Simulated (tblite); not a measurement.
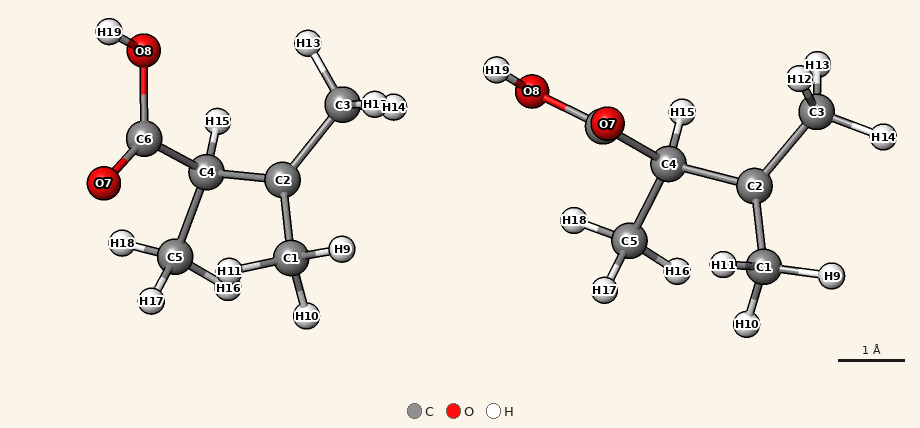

Two geometries of C6H11O2 (multiplicity 2), drawn at one scale. One is the start of a relaxation, the other its converged end. A ball-and-stick model, seen at a tilt.

These are results of GFN2-xTB geometry optimisation, gas phase (tblite), not measurements. 

Which one is relaxed?

Answer. The left one is the relaxed one. The largest moves after the best rigid fit, 1.38 Å, are those of O8 and H19. By element the largest moves are O 1.38 Å, H 1.38 Å, C 0.27 Å. Near-neighbour distances that change, for instance: C2–C4 1.520 → 1.490 Å, C2–C3 1.507 → 1.483 Å, C1–H9 1.099 → 1.087 Å, C6–O7 1.221 → 1.210 Å. Bond angles that change, for instance: C2–C4–C6 111.7° → 95.1°, C6–O8–H19 103.5° → 109.6°, C2–C4–H15 106.9° → 111.0°. Among other motions, groups turn about C4–C6 by about 75°, C2–C3 by about 65°, C1–C2 by about 25°. The energy falls by 29.5 kJ/mol in 200 geometry steps.

Cost: the GFN2-xTB geometry optimisation behind this (19 atoms in its input) took 1.2 s (wall time) on one thread of Arm Neoverse V1, with a peak memory of 0.18 GiB. The host was shared with other jobs, which can slow a run.
